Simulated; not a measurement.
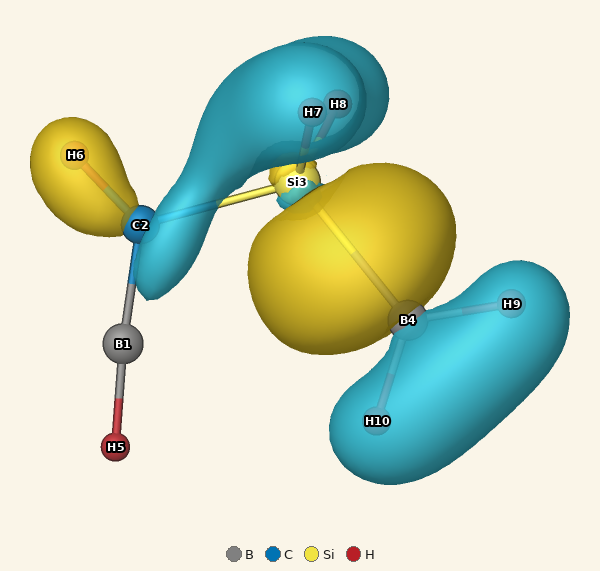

Figure 1: CH6B2Si (SMILES B=C[SiH2]B). The HOMO−1 at ±0.1 Å⁻³ᐟ² (yellow and cyan are the two phases), seen across its widest extent.

Computed with an electronic-structure code, RKS B3LYP-D4/def2-SVP.

Input

```
crystal:
  periodic: [false, false, false]
  atoms:
    - { symbol: B, position_ang: [-1.2091, 1.50917, -0.07115] }
    - { symbol: C, position_ang: [0.11478, 1.36195, -0.4106] }
    - { symbol: Si, position_ang: [0.9549, -0.34095, -0.18568] }
    - { symbol: B, position_ang: [-0.38915, -1.5443, 0.54633] }
    - { symbol: H, position_ang: [-2.31561, 1.53961, 0.23692] }
    - { symbol: H, position_ang: [0.81766, 2.07345, -0.80768] }
    - { symbol: H, position_ang: [2.1586, -0.0941, 0.64356] }
    - { symbol: H, position_ang: [1.52842, -0.69223, -1.50729] }
    - { symbol: H, position_ang: [-0.55131, -1.65679, 1.69972] }
    - { symbol: H, position_ang: [-1.10918, -2.15581, -0.14412] }
basis:
  gaussian: { orbitals: def2-SVP }
hamiltonian:
  xc: b3lyp
  dispersion: d4
relax:
  f_tol: 0.015
  max_steps: 40
output:
  orbitals: {}
```

Command:

```sh
dft run input.yaml --threads 1 --pin off --max-ram 2048MiB --backend cpu --events-out ev --progress --plain --runs-dir out
```

The fields are those of the relaxed geometry.

### What is the character of this orbital?

By Hirshfeld shares it lies mainly on B4 (about 35 %), Si3 (about 35 %) and H10 (about 5 %). Its energy is −8.05 eV.

The B3LYP-D4/def2-SVP relaxation behind this (10 atoms in its input) took 3.2 min of wall time on one thread of AMD EPYC (Zen 3), with a peak memory of 0.18 GiB. The host was shared, so the time is rough. The program was a development build.
